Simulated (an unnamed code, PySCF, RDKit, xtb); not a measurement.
# Which structure has the formula C2H5CuOSi?, part 3 of 3

Task: start from the formula C2H5CuOSi, draw up candidate structures, narrow them down in stages, and characterise the one that lies lowest at 298.15 K.

xtb, the unnamed code and PySCF; isolated molecules. Earlier steps stand in the parts before.

### 16 Frequencies after a tight-binding relaxation (GFN2-xTB)

Contents of start.xyz:

```xyz
10
c657b
C      0.923158     1.921753    -1.438406
C      0.155208     1.600437    -0.157020
Cu    -2.079380     0.824233    -2.596837
O     -2.255310    -0.078268     0.658897
Si    -1.482876     0.668440    -0.475970
H      1.331244     1.005157    -1.912156
H      0.261709     2.403098    -2.193522
H      1.773047     2.610587    -1.255062
H      0.745776     0.997849     0.565339
H     -0.142347     2.527456     0.384206
```

Command:

```
xtb start.xyz --gfn 2 --ohess tight
```

Log, cut to the lines that bear on the results:

```text
[...]
         ::                     SUMMARY                     ::
         :::::::::::::::::::::::::::::::::::::::::::::::::::::
         :: total energy             -16.547491754473 Eh    ::
         :: gradient norm              0.000058103549 Eh/a0 ::
         :: HOMO-LUMO gap              3.716596837236 eV    ::
         ::.................................................::
         :: SCC energy               -16.693677617497 Eh    ::
         :: -> isotropic ES            0.040526592904 Eh    ::
         :: -> anisotropic ES          0.014337550471 Eh    ::
         :: -> anisotropic XC         -0.018880305105 Eh    ::
         :: -> dispersion             -0.006737610897 Eh    ::
         :: repulsion energy           0.146185863024 Eh    ::
         :: add. restraining           0.000000000000 Eh    ::
         :: total charge              -0.000000000000 e     ::
         :::::::::::::::::::::::::::::::::::::::::::::::::::::
[...]
          | TOTAL ENERGY              -16.547491754482 Eh   |
          | TOTAL ENTHALPY            -16.469644084765 Eh   |
          | TOTAL FREE ENERGY         -16.510838559573 Eh   |
          | GRADIENT NORM               0.000057649551 Eh/α |
[...]
```

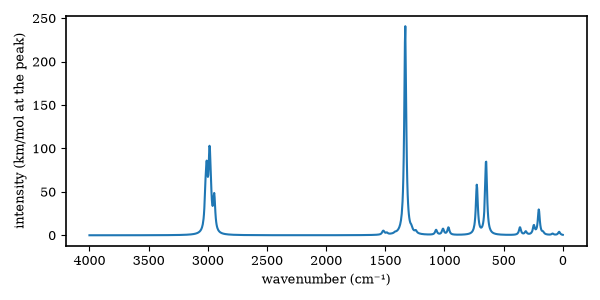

Harmonic infrared spectrum, unscaled, lines broadened by 10 cm⁻¹.

### 17 Electronic excitations (TD-CAM-B3LYP/def2-SVPD)

An in-house driver calls PySCF's response routines at TD-CAM-B3LYP/def2-SVPD; it has no typed input.

Log:

```text
coarse grid: 41752 points
cycle   1  E = -2083.5347509645  dE =  3.477e-01  |g| = 1.813e+00  |ddm| = 4.283e+00
cycle   2  E = -2076.5834865002  dE =  6.951e+00  |g| = 4.565e+00  |ddm| = 6.727e+00
cycle   3  E = -2083.7644526942  dE = -7.181e+00  |g| = 1.225e+00  |ddm| = 5.624e+00
cycle   4  E = -2084.0322952552  dE = -2.678e-01  |g| = 4.762e-01  |ddm| = 1.558e+00
cycle   5  E = -2084.0698555835  dE = -3.756e-02  |g| = 1.311e-01  |ddm| = 7.035e-01
cycle   6  E = -2084.0735636830  dE = -3.708e-03  |g| = 6.161e-02  |ddm| = 2.593e-01
cycle   7  E = -2084.0744299683  dE = -8.663e-04  |g| = 1.345e-02  |ddm| = 7.732e-02
cycle   8  E = -2084.0744804263  dE = -5.046e-05  |g| = 4.065e-03  |ddm| = 2.322e-02
cycle   9  E = -2084.0744862639  dE = -5.838e-06  |g| = 1.530e-03  |ddm| = 7.893e-03
final grid: 85448 points
cycle  10  E = -2084.0744670280  dE = -7.580e-08  |g| = 2.563e-03  |ddm| = 5.765e-03
cycle  11  E = -2084.0744636177  dE =  3.410e-06  |g| = 5.134e-03  |ddm| = 6.571e-03
cycle  12  E = -2084.0744685074  dE = -4.890e-06  |g| = 2.570e-04  |ddm| = 4.618e-03
cycle  13  E = -2084.0744685488  dE = -4.136e-08  |g| = 1.656e-04  |ddm| = 5.540e-04
cycle  14  E = -2084.0744685742  dE = -2.544e-08  |g| = 1.332e-04  |ddm| = 7.050e-04
cycle  15  E = -2084.0744685805  dE = -6.241e-09  |g| = 2.624e-05  |ddm| = 2.797e-04
cycle  16  E = -2084.0744685807  dE = -2.256e-10  |g| = 6.060e-06  |ddm| = 5.567e-05
converged SCF energy = -2084.0744685807

Static polarisability (au): isotropic 87.183, principal 65.011 87.888 108.652

Singlet excitations
state   eV       nm        f      main configurations
  1   3.3137    374.2   0.13452   H->L 0.68, H-2->L 0.15, H-8->L 0.08
  2   3.3495    370.2   0.02603   H->L+1 0.87
  3   3.8417    322.7   0.00004   H-4->L 0.47, H-5->L 0.47
  4   3.8446    322.5   0.00083   H-4->L 0.43, H-5->L 0.39, H-3->L 0.11
  5   4.0572    305.6   0.00104   H-3->L 0.41, H-7->L 0.34
  6   4.0775    304.1   0.00156   H-6->L 0.71, H-1->L 0.20
  7   4.4421    279.1   0.05348   H-2->L 0.45, H->L 0.21
  8   4.8031    258.1   0.02382   H-2->L+1 0.69, H-5->L+1 0.12

Triplet excitations (Tamm-Dancoff, eV): 2.5299 2.7324 3.6502
```

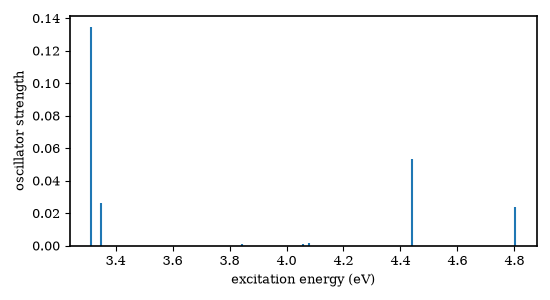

Vertical excitations as sticks.

The roots found:

| excited state | energy (eV) | strength |
| --- | --- | --- |
| 1 | 3.314 | 0.1345 |
| 2 | 3.349 | 0.0260 |
| 3 | 3.842 | 0.0000 |
| 4 | 3.845 | 0.0008 |
| 5 | 4.057 | 0.0010 |
| 6 | 4.077 | 0.0016 |
| 7 | 4.442 | 0.0535 |
| 8 | 4.803 | 0.0238 |

### 18 NMR shieldings (GIAO PBE0/pcSseg-1)

An in-house driver calls PySCF's response routines at GIAO PBE0/pcSseg-1; it has no typed input.

Log:

```text
coarse grid: 41752 points
cycle   1  E = -2081.4170885120  dE =  2.063e+00  |g| = 4.738e+00  |ddm| = 3.329e+00
cycle   2  E = -2063.5768036875  dE =  1.784e+01  |g| = 9.623e+00  |ddm| = 6.915e+00
cycle   3  E = -2082.6833409516  dE = -1.911e+01  |g| = 2.462e+00  |ddm| = 6.418e+00
cycle   4  E = -2078.1144779122  dE =  4.569e+00  |g| = 3.757e+00  |ddm| = 5.024e+00
cycle   5  E = -2083.6591733826  dE = -5.545e+00  |g| = 4.814e-01  |ddm| = 4.785e+00
cycle   6  E = -2083.7114580880  dE = -5.228e-02  |g| = 2.889e-01  |ddm| = 7.303e-01
cycle   7  E = -2083.7273765213  dE = -1.592e-02  |g| = 6.923e-02  |ddm| = 3.803e-01
cycle   8  E = -2083.7285589524  dE = -1.182e-03  |g| = 1.490e-02  |ddm| = 9.276e-02
cycle   9  E = -2083.7285994506  dE = -4.050e-05  |g| = 6.602e-03  |ddm| = 1.650e-02
cycle  10  E = -2083.7286079026  dE = -8.452e-06  |g| = 2.138e-03  |ddm| = 6.406e-03
final grid: 85448 points
cycle  11  E = -2083.7286079887  dE =  2.318e-06  |g| = 4.133e-03  |ddm| = 5.583e-03
cycle  12  E = -2083.7285916835  dE =  1.631e-05  |g| = 9.928e-03  |ddm| = 1.040e-02
cycle  13  E = -2083.7286112264  dE = -1.954e-05  |g| = 1.150e-03  |ddm| = 7.469e-03
cycle  14  E = -2083.7286114696  dE = -2.432e-07  |g| = 2.664e-04  |ddm| = 8.529e-04
cycle  15  E = -2083.7286114755  dE = -5.860e-09  |g| = 7.054e-05  |ddm| = 1.642e-04
cycle  16  E = -2083.7286114767  dE = -1.156e-09  |g| = 1.727e-05  |ddm| = 5.978e-05
cycle  17  E = -2083.7286114768  dE = -1.783e-10  |g| = 7.353e-06  |ddm| = 5.736e-05
converged SCF energy = -2083.7286114768

GIAO shielding tensors (ppm)
atom      isotropic    diamagn.    paramagn.     s11        s22        s33       span
  0 C      174.816     245.803     -70.987    171.720    173.435    179.294      7.573
  1 C      156.993     258.129    -101.136    139.203    154.940    176.835     37.632
  2 Cu    1861.869    2405.243    -543.374   1554.526   1718.889   2312.193    757.667
  3 O     -321.727     395.449    -717.176   -735.432   -338.839    109.089    844.522
  4 Si     143.242     880.841    -737.598    -10.245    182.391    257.580    267.825
  5 H       30.581      29.955       0.626     26.997     27.586     37.160     10.163
  6 H       30.099      28.819       1.280     25.795     29.693     34.809      9.013
  7 H       29.571      27.189       2.383     24.980     27.329     36.405     11.425
  8 H       30.001      33.758      -3.757     25.790     28.801     35.410      9.620
  9 H       30.650      30.728      -0.078     26.272     29.282     36.396     10.124
```

Isotropic shieldings, averaged over atoms that the bond graph makes equivalent (absolute, not shifts):

| atoms | shielding (ppm) |
| --- | --- |
| C1 | 174.8 |
| C2 | 157.0 |
| Cu3 | 1861.9 |
| O4 | -321.7 |
| Si5 | 143.2 |
| H6, H7, H8 | 30.08 |
| H9, H10 | 30.33 |

### 19 The cation at the same geometry (PBE0/def2-TZVPD)

Contents of input.yaml:

```yaml
crystal:
  periodic: [false, false, false]
  atoms:
    - {symbol: C, position_ang: [0.923158, 1.921753, -1.438406]}
    - {symbol: C, position_ang: [0.155208, 1.600437, -0.157020]}
    - {symbol: Cu, position_ang: [-2.079380, 0.824233, -2.596837]}
    - {symbol: O, position_ang: [-2.255310, -0.078268, 0.658897]}
    - {symbol: Si, position_ang: [-1.482876, 0.668440, -0.475970]}
    - {symbol: H, position_ang: [1.331244, 1.005157, -1.912156]}
    - {symbol: H, position_ang: [0.261709, 2.403098, -2.193522]}
    - {symbol: H, position_ang: [1.773047, 2.610587, -1.255062]}
    - {symbol: H, position_ang: [0.745776, 0.997849, 0.565339]}
    - {symbol: H, position_ang: [-0.142347, 2.527456, 0.384206]}
basis:
  gaussian:
    orbitals: def2-TZVPD
total_charge: 1
magnetization:
  spin_polarized: true
  initial_magnetization: 1
hamiltonian:
  xc: pbe0
```

Command:

```
dft run input.yaml --threads 2 --pin off --max-ram 4350MiB --events-out events.jsonl --progress --plain --runs-dir runs
```

Log, cut to the lines that bear on the results:

```text
Warning: RAYON_NUM_THREADS=2 ignored (pool sized by the plan → 2); use --threads N
[... 2 set-up lines as earlier in the session ...]
[...]
1631 factors; their error is unknown
[...]
mean field -56700.48934119 eV, -2083.7045503165 hartree, gradient 7.5e-5 eV, S^2 0.767318; 2 other end points of the search recorded, 0 dependent functions left out
reference -56700.48938494 eV, -2083.7045519243 hartree; 34, 33 occupied and 216, 217 virtual orbitals, 1631 factors
Total energy: -56700.48938494 eV, -2083.7045519243 hartree
```

It took 28 s on 2 threads of Arm Neoverse V1, shared host; peak memory 1 GiB.

Difference from the parent: 8.29 eV.

### 20 The anion at the same geometry (PBE0/def2-TZVPD)

Contents of input.yaml:

```yaml
crystal:
  periodic: [false, false, false]
  atoms:
    - symbol: C
      position_ang: [0.923158, 1.921753, -1.438406]
    - symbol: C
      position_ang: [0.155208, 1.600437, -0.157020]
    - symbol: Cu
      position_ang: [-2.079380, 0.824233, -2.596837]
    - symbol: O
      position_ang: [-2.255310, -0.078268, 0.658897]
    - symbol: Si
      position_ang: [-1.482876, 0.668440, -0.475970]
    - symbol: H
      position_ang: [1.331244, 1.005157, -1.912156]
    - symbol: H
      position_ang: [0.261709, 2.403098, -2.193522]
    - symbol: H
      position_ang: [1.773047, 2.610587, -1.255062]
    - symbol: H
      position_ang: [0.745776, 0.997849, 0.565339]
    - symbol: H
      position_ang: [-0.142347, 2.527456, 0.384206]
basis:
  gaussian:
    orbitals: def2-TZVPD
total_charge: -1
magnetization:
  spin_polarized: true
  initial_magnetization: 1
hamiltonian:
  xc: pbe0
scf:
  lower_state_search: "off"
```

Command:

```
dft run input.yaml --threads 2 --pin off --max-ram 4350MiB --events-out events.jsonl --progress --plain --runs-dir runs
```

Log, cut to the lines that bear on the results:

```text
Warning: RAYON_NUM_THREADS=2 ignored (pool sized by the plan → 2); use --threads N
[... 2 set-up lines as earlier in the session ...]
[...]
1631 factors; their error is unknown
[...]
mean field -56709.64480739 eV, -2084.0410074937 hartree, gradient 6.2e-6 eV, S^2 0.753377; 0 other end points of the search recorded, 0 dependent functions left out
reference -56709.64485244 eV, -2084.0410091494 hartree; 35, 34 occupied and 215, 216 virtual orbitals, 1631 factors
Total energy: -56709.64485244 eV, -2084.0410091494 hartree
Checks for a lower state left out: stability, starts, cluster_reference, orbital_swaps, neighbouring_geometries, increment
```

Run time: 19 s. Hardware: 2 threads of Arm Neoverse V1, shared host; peak memory 0.92 GiB.

Parent less the species with the added electron: 0.86 eV.

### 21 The triplet at the same geometry (PBE0/def2-TZVPD)

input.yaml, as its differences from that of step 20:

```diff
@@ -24,11 +24,4 @@
 basis:
-  gaussian:
-    orbitals: def2-TZVPD
-total_charge: -1
-magnetization:
-  spin_polarized: true
-  initial_magnetization: 1
-hamiltonian:
-  xc: pbe0
-scf:
-  lower_state_search: "off"
+  gaussian: {orbitals: def2-TZVPD}
+magnetization: {spin_polarized: true, initial_magnetization: 2}
+hamiltonian: {xc: pbe0}
```

Command:

```
dft run input.yaml --threads 2 --pin off --max-ram 4350MiB --events-out events.jsonl --progress --plain --runs-dir runs
```

Log, cut to the lines that bear on the results:

```text
Warning: RAYON_NUM_THREADS=2 ignored (pool sized by the plan → 2); use --threads N
[... 2 set-up lines as earlier in the session ...]
[...]
1631 factors; their error is unknown
[...]
mean field -56706.25414001 eV, -2083.9164027657 hartree, gradient 8.6e-6 eV, S^2 2.017857; 7 other end points of the search recorded, 0 dependent functions left out
reference -56706.25418757 eV, -2083.9164045136 hartree; 35, 33 occupied and 215, 217 virtual orbitals, 1631 factors
Total energy: -56706.25418757 eV, -2083.9164045136 hartree
```

Run time: 1.9 min. Hardware: 2 threads of Arm Neoverse V1, shared host; peak memory 1.5 GiB.

It lies 2.53 eV above the singlet.

### 22 What came out

What follows sums up all 3 parts.

| quantity | value |
| --- | --- |
| lowest structure found | CC[Si](=O)[Cu], singlet, C1 |
| next finalist | CC[Si](=O)[Cu], singlet, 0.0 kcal/mol higher in G |
| share at equilibrium, among the finalists | 50.6 % |
| funnel | 158 starts, 148 minima at GFN2-xTB, 7 screening runs, 2 rescued, 3 relaxed, 3 ranked |
| harmonic wavenumbers, lowest and highest (PBE-D3(BJ)/def2-SVP) | 34 and 3056 cm⁻¹ |
| rotational constants, same geometry | 0.09723, 0.06869, 0.04105 cm⁻¹ |
| dipole moment (PBE0/def2-TZVPD) | 6.07 D |
| HOMO energy (PBE0/def2-TZVPD) | -6.52 eV |
| LUMO energy (PBE0/def2-TZVPD) | -2.31 eV |
| HOMO–LUMO gap (PBE0/def2-TZVPD) | 4.21 eV |
| lowest excitation (TD-CAM-B3LYP/def2-SVPD) | 3.31 eV (f = 0.135) |
| lowest triplet excitation, same level, Tamm-Dancoff | 2.53 eV |
| vertical ionisation energy | 8.29 eV |
| vertical electron affinity | 0.86 eV |
| vertical triplet less singlet | +2.53 eV |

The search ends on `CC[Si](=O)[Cu]`. The next finalist is drawn with the same bonds. At 0.0 kcal/mol the two aren't resolved. The thermal terms turn the order: in electronic energy alone `CC[Si](=O)[Cu]` is lowest. With modes this soft, harmonic terms can't settle so small a difference. HF/STO-3G, r2SCAN-D4/def2-SVP, PBE-D3(BJ)/def2-SVP, HF/def2-SVP and MP2/def2-SVP already put its bonding pattern lowest among the structures in one piece; GFN2-xTB favours the singlet [CH3][CH2][Cu][Si][O] ‡. A large T1 diagnostic among the finalists warns that one reference determinant may not suffice. It concerns: the winner; the finalist CC[Si](=O)[Cu] (singlet); the finalist [CH3][CH2][Cu][Si][O] ‡ (singlet). The search is not exhaustive (a finite list of starts, one conformer a finalist), so a lower isomer can't be ruled out. Patterns outside the rules of the enumeration were met only by chance.

‡ marks the bonded skeleton alone, with all bonds drawn single: no Lewis structure was assigned that passes a check against the bond lengths.
